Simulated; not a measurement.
**Run report: Si$_{2}$H$_{6}$, geometry relaxation**

System: Si$_{2}$H$_{6}$, SMILES [SiH3][SiH3].
Method: B3LYP/def2-TZVP, RKS, dispersion D4.

The geometry comes from this level: PBE0-D4/def2-TZVP. Figures and captions count atoms from 1; the log counts them from 0 in places.

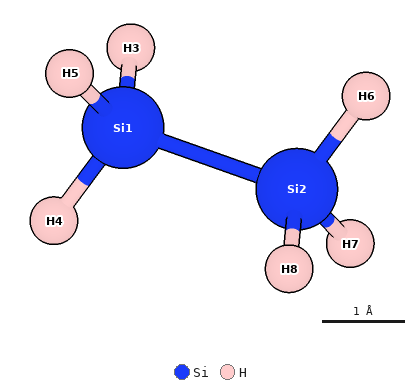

*The structure as given in the input (ball-and-stick view, seen at a tilt; atoms are numbered from 1 in the order of the input).*

Bond lengths as drawn: H–Si 1.49 Å and Si–Si 2.34 Å.

### The input
```yaml
crystal:
  periodic: [false, false, false]
  atoms:
    - {symbol: Si, position_ang: [-0.340500, 0.490200, -1.004900]}
    - {symbol: Si, position_ang: [0.363500, -0.504400, 0.991000]}
    - {symbol: H, position_ang: [0.833900, 0.948200, -1.794900]}
    - {symbol: H, position_ang: [-1.112900, -0.483900, -1.821900]}
    - {symbol: H, position_ang: [-1.208000, 1.664100, -0.717900]}
    - {symbol: H, position_ang: [1.139000, 0.468600, 1.806300]}
    - {symbol: H, position_ang: [1.228100, -1.680500, 0.704000]}
    - {symbol: H, position_ang: [-0.811000, -0.959200, 1.782600]}
basis:
  gaussian: {orbitals: def2-TZVP}
hamiltonian: {xc: {name: B3LYP}, dispersion: d4}
relax: {f_tol: 0.002}
output: {orbitals: {seedname: orbitals}}
```

Machine: 1 thread of Arm Neoverse V1, 24 GiB of memory available, shared host.

Launch command:
```bash
dft run in.yaml --threads 1 --pin off --max-ram 3480MiB --events-out events.jsonl --progress --plain --runs-dir runs
```

### Output
```
The last accepted step is kept in runs//last_step.txt (removed where the run ends without a failure and the disk answers)
Functional definition: B3LYP
  name "B3LYP"
  parameter a0 = 0.2
  parameter ax = 0.72
  parameter ac = 0.81
  exchange = (1 - a0 - ax)*slater_x + ax*b88_x + a0*exact_x
  correlation = (1 - ac)*vwn_rpa_c + ac*lyp_c
786 factors; their error is unknown
mean field evaluation 1: about -15853.7834 eV, gradient 1.3e1 eV
mean field evaluation 2: about -15854.3417 eV, gradient 6.2e0 eV
mean field evaluation 4: about -15854.4599 eV, gradient 2.4e-1 eV
mean field evaluation 8: about -15854.5100 eV, gradient 1.0e-1 eV
mean field -15854.50999627 eV, -582.6424957901 hartree, gradient 1.0e-5 eV, S^2 0.000000; 0 other end points of the search recorded, 0 dependent functions left out
the calculation of the forces begins
reference -15854.51026605 eV, -582.6425057044 hartree; 17, 17 occupied and 93, 93 virtual orbitals, 786 factors
relax step   1: F+E_penalty+E_count = -15854.72086001 eV  Δ(F+E_penalty+E_count) = +0.000e0 eV  max|allowed force component| = 1.127e-1 eV/Å  Δτ_max = 0.0000 Å  (23 SCF iters, accepted)
these checks for a lower state are left out or cut short: starts, cluster_reference, orbital_swaps, neighbouring_geometries, increment
786 factors; their error is unknown
mean field evaluation 16: about -15854.4614 eV, gradient 2.0e-4 eV
mean field -15854.51136560 eV, -582.6425461119 hartree, gradient 6.0e-5 eV, S^2 0.000000; 0 other end points of the search recorded, 0 dependent functions left out
the calculation of the forces begins
reference -15854.51163535 eV, -582.6425560253 hartree; 17, 17 occupied and 93, 93 virtual orbitals, 786 factors
relax step   2: F+E_penalty+E_count = -15854.72197201 eV  Δ(F+E_penalty+E_count) = -1.112e-3 eV  max|allowed force component| = 3.512e-2 eV/Å  Δτ_max = 0.0061 Å  (24 SCF iters, accepted)
these checks for a lower state are left out or cut short: starts, cluster_reference, orbital_swaps, neighbouring_geometries, increment
786 factors; their error is unknown
mean field -15854.51140019 eV, -582.6425473830 hartree, gradient 1.3e-5 eV, S^2 0.000000; 0 other end points of the search recorded, 0 dependent functions left out
the calculation of the forces begins
reference -15854.51166989 eV, -582.6425572945 hartree; 17, 17 occupied and 93, 93 virtual orbitals, 786 factors
relax step   3: F+E_penalty+E_count = -15854.72206883 eV  Δ(F+E_penalty+E_count) = -9.682e-5 eV  max|allowed force component| = 3.118e-3 eV/Å  Δτ_max = 0.0020 Å  (21 SCF iters, accepted)
these checks for a lower state are left out or cut short: starts, cluster_reference, orbital_swaps, neighbouring_geometries, increment
786 factors; their error is unknown
mean field -15854.51141313 eV, -582.6425478588 hartree, gradient 3.3e-5 eV, S^2 0.000000; 0 other end points of the search recorded, 0 dependent functions left out
the calculation of the forces begins
reference -15854.51168284 eV, -582.6425577704 hartree; 17, 17 occupied and 93, 93 virtual orbitals, 786 factors
relax step   4: F+E_penalty+E_count = -15854.72207041 eV  Δ(F+E_penalty+E_count) = -1.583e-6 eV  max|allowed force component| = 2.403e-4 eV/Å  Δτ_max = 0.0008 Å  (16 SCF iters, accepted)
786 factors; their error is unknown
mean field evaluation 32: about -15853.7753 eV, gradient 1.3e1 eV
```

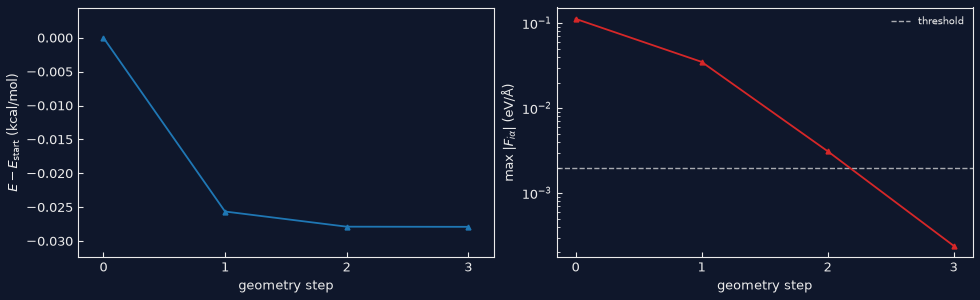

*Progress of the relaxation, step by step (the first geometry is step 0 here and step 1 in the log).*

The largest moves after the best rigid fit, 0.005 Å, are those of H3, H4, H5, H6, H7 and H8. By element the largest moves are H 0.005 Å, Si 0.003 Å. Among the contacts that change: Si1–Si2 2.338 → 2.345 Å, Si1–H3 1.488 → 1.483 Å. The energy falls by 0.03 kcal/mol in 3 geometry steps. The largest force component goes from 0.11 to 0.00024 eV/Å. (Atoms are counted from 1 in the order of the input.)

```
mean field -15854.51141313 eV, -582.6425478588 hartree, gradient 3.3e-5 eV, S^2 0.000000; 1 other end points of the search recorded, 0 dependent functions left out
the calculation of the forces begins
reference -15854.51168284 eV, -582.6425577704 hartree; 17, 17 occupied and 93, 93 virtual orbitals, 786 factors
Total energy: -15854.72234012 eV, -582.6502992828 hartree
Atom 0 at    -0.341482     0.491668    -1.007853 Å, force    -0.000238    -0.000010    -0.000010 eV/Å
Atom 1 at     0.364506    -0.505893     0.993928 Å, force     0.000240     0.000010     0.000010 eV/Å
Atom 2 at     0.828908     0.947986    -1.796773 Å, force     0.000008    -0.000101     0.000056 eV/Å
Atom 3 at    -1.112590    -0.478689    -1.822850 Å, force    -0.000072     0.000017    -0.000080 eV/Å
Atom 4 at    -1.205978     1.662886    -0.722690 Å, force     0.000035     0.000126    -0.000059 eV/Å
Atom 5 at     1.137235     0.463894     1.808068 Å, force    -0.000038     0.000021     0.000139 eV/Å
Atom 6 at     1.227455    -1.678246     0.708744 Å, force     0.000071    -0.000047     0.000061 eV/Å
Atom 7 at    -0.805956    -0.960505     1.783726 Å, force    -0.000006    -0.000015    -0.000116 eV/Å
Dipole moment:    -0.000000    -0.000000    -0.000000 e Å
```

### Trajectory as extended XYZ (Å, eV, eV/Å), 4 frames, from step=1 to step=4
```
8
Properties=species:S:1:pos:R:3:forces:R:3 step=1 energy=-15854.72086
Si   -0.3405    0.4902   -1.0049   -0.0389   0.0562  -0.1127
Si    0.3635   -0.5044    0.9910    0.0399  -0.0572   0.1116
H     0.8339    0.9482   -1.7949   -0.0630  -0.0213   0.0359
H    -1.1129   -0.4839   -1.8219    0.0379   0.0529   0.0371
H    -1.2080    1.6641   -0.7179    0.0430  -0.0580  -0.0201
H     1.1390    0.4686    1.8063   -0.0380  -0.0523  -0.0364
H     1.2281   -1.6805    0.7040   -0.0431   0.0589   0.0201
H    -0.8110   -0.9592    1.7826    0.0623   0.0208  -0.0355
8
Properties=species:S:1:pos:R:3:forces:R:3 step=2 energy=-15854.72197
Si   -0.3414    0.4915   -1.0074   -0.0123   0.0176  -0.0351
Si    0.3644   -0.5057    0.9935    0.0125  -0.0177   0.0348
H     0.8288    0.9494   -1.7979   -0.0128  -0.0080   0.0141
H    -1.1127   -0.4786   -1.8247    0.0109   0.0096   0.0144
H    -1.2073    1.6634   -0.7239    0.0122  -0.0164   0.0010
H     1.1385    0.4633    1.8093   -0.0109  -0.0094  -0.0142
H     1.2276   -1.6797    0.7099   -0.0121   0.0167  -0.0009
H    -0.8059   -0.9606    1.7856    0.0126   0.0076  -0.0141
8
Properties=species:S:1:pos:R:3:forces:R:3 step=3 energy=-15854.72207
Si   -0.3415    0.4917   -1.0079    0.0012  -0.0015   0.0031
Si    0.3645   -0.5059    0.9939   -0.0012   0.0016  -0.0031
H     0.8290    0.9484   -1.7962    0.0003   0.0006  -0.0014
H    -1.1120   -0.4791   -1.8229   -0.0008   0.0000  -0.0013
H    -1.2065    1.6624   -0.7224   -0.0007   0.0011  -0.0007
H     1.1377    0.4639    1.8075    0.0006   0.0001   0.0013
H     1.2269   -1.6785    0.7085    0.0009  -0.0010   0.0007
H    -0.8061   -0.9598    1.7837   -0.0003  -0.0008   0.0013
8
Properties=species:S:1:pos:R:3:forces:R:3 step=4 energy=-15854.72207
Si   -0.3415    0.4917   -1.0079   -0.0002   0.0000   0.0000
Si    0.3645   -0.5059    0.9939    0.0002   0.0000   0.0000
H     0.8289    0.9480   -1.7968    0.0000  -0.0001   0.0001
H    -1.1126   -0.4787   -1.8229   -0.0001   0.0000  -0.0001
H    -1.2060    1.6629   -0.7227    0.0000   0.0001  -0.0001
H     1.1372    0.4639    1.8081    0.0000   0.0000   0.0001
H     1.2275   -1.6782    0.7087    0.0001   0.0000   0.0001
H    -0.8060   -0.9605    1.7837    0.0000   0.0000  -0.0001
```

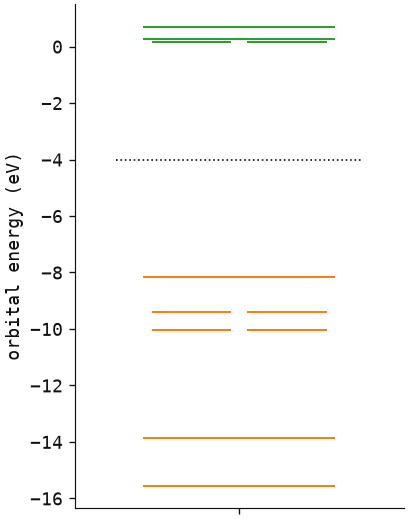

*Orbital energies near the frontier; the dotted line parts filled from empty levels, and levels within 0.02 eV of each other stand side by side.*

Highest filled −8.18 eV, lowest empty 0.14 eV, 8.32 eV apart.

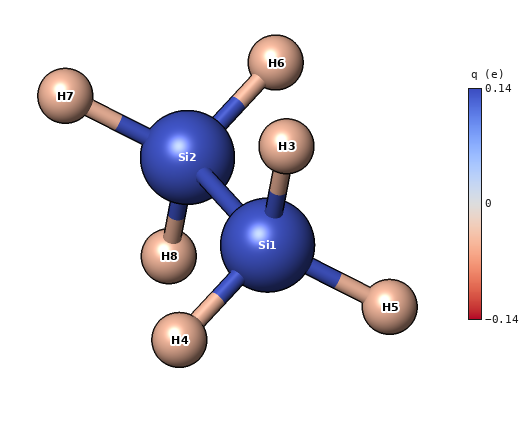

*Mulliken charges, as the colour of each atom (ball-and-stick view, seen at an oblique angle; atoms are numbered from 1 in the order of the input).*

By element: Si +0.13 and H −0.04 e.

### Key numbers

- outcome: converged
- total energy: −582.650299 hartree
- SCF energy: −582.642558 hartree
- dispersion energy: −0.007742 hartree
- basis functions: 110
- largest force: 0.000 eV/Å
- SCF solution under orbital rotations: stable
- HOMO: −8.18 eV
- LUMO: 0.14 eV
- dipole moment: 0.00 D
- wall time: 14 s
- peak memory: 0.17 GiB
